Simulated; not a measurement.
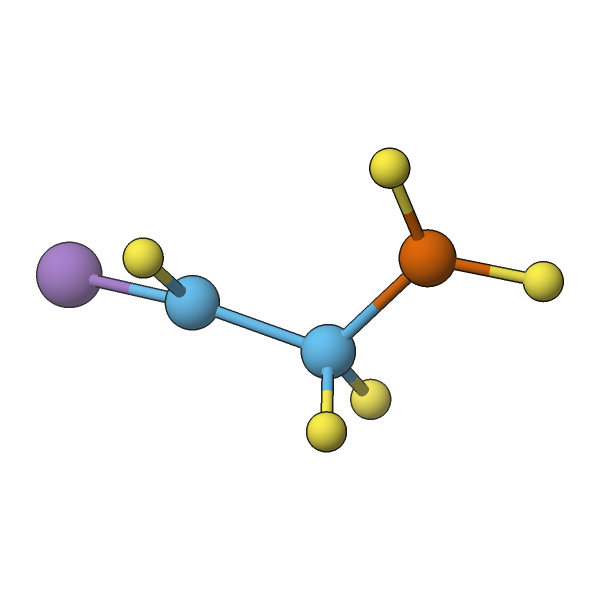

Ball-and-stick drawing of a structure. Colours: boron orange, silicon purple, carbon blue, hydrogen yellow.

The geometry was computed by an optimisation with PBE0-D4/def2-TZVP. No frequency run is at hand to confirm it as a minimum.

**Give the formula.**

C₂H₅BSi, 9 atoms: 2 carbon, 5 hydrogen, 1 boron and 1 silicon.

**How many atoms are distinct by symmetry?**

9: 1 B, 1 Si, 1 C, 1 C, 1 H, 1 H, 1 H, 1 H, 1 H.

**Which point group does it belong to?**

C1.

**How many bonds of each kind are drawn?**

3 C–H, 2 B–H, 1 C–Si, 1 C–B, 1 C–C. Sticks follow a distance rule.

More results for the same structure follow; atom numbers are the same in all pictures, views and colours differ.

**Electronic properties**

No frequency run is at hand to confirm it as a minimum. Level of theory: RKS PBE0-D4/def2-TZVPP.

**Give the LUMO energy (Kohn–Sham orbital) at this level.**

−2.27 eV.

**Give the HOMO energy (Kohn–Sham orbital) at this level.**

−6.14 eV.

**What is the dispersion correction?**

−14.7 kJ/mol.

**Dipole moment**

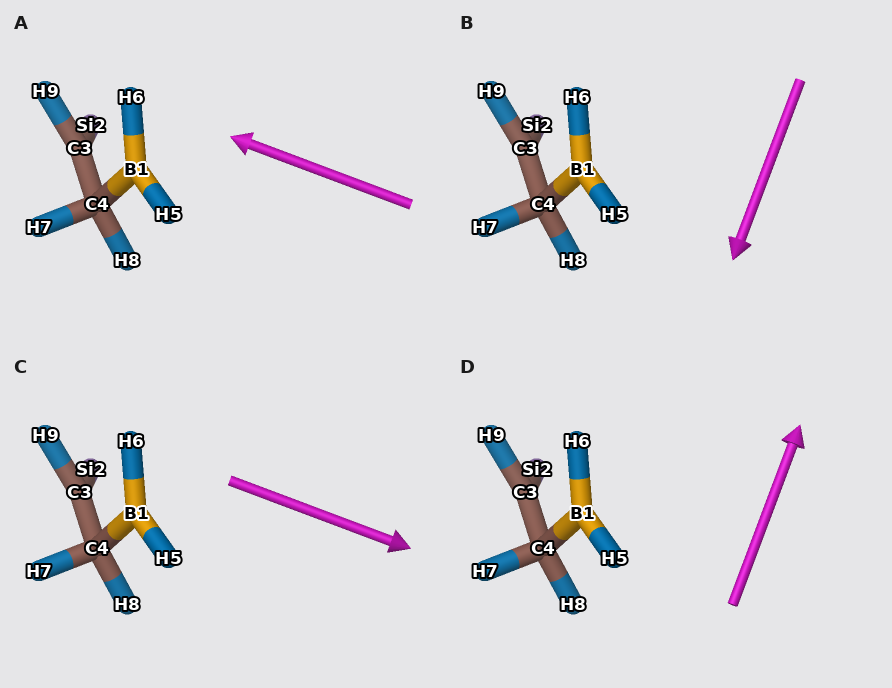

The same molecule four times, each with an arrow. No frequency run is at hand to confirm it as a minimum. Level of theory: RKS PBE0-D4/def2-TZVP.

**Which arrow points along the dipole moment, from the negative to the positive end?**

B. The dipole moment is 0.64 D; it points from the side of H6, H9 to the side of H7, H8 (the outermost atoms at the two ends).

**Charges**

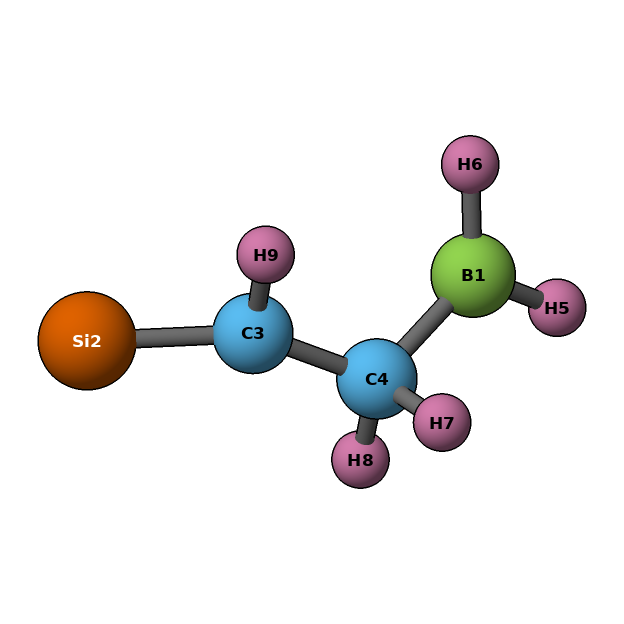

The questions are on Mulliken charges. No frequency run is at hand to confirm it as a minimum. Properties computed with RKS PBE0-D4/def2-TZVP.

**Which atom carries the highest charge (most positive or least negative)?**

H7 (0.14 e).

**And the lowest?**

C3 (−0.27 e).

List the Mulliken charges.

```
atom  value (e)
  B1      −0.04
 Si2       0.10
  C3      −0.27
  C4      −0.22
  H5       0.02
  H6       0.02
  H7       0.14
  H8       0.13
  H9       0.13
```

Mulliken values depend strongly on the basis set and can even reverse the polarity of a bond.

Wall time of the runs with 9 atoms in the input: PBE0-D4/def2-TZVPP, 3 s; PBE0-D4/def2-TZVP, 93 s. They ran on 2 threads of Arm Neoverse V1. Launch command: `dft run in.yaml --threads 2 --pin off --events-out ev --progress --plain --max-ram 4352MiB`. Each time covers all that its run computed. The hosts were shared with other jobs. The program was a development build.
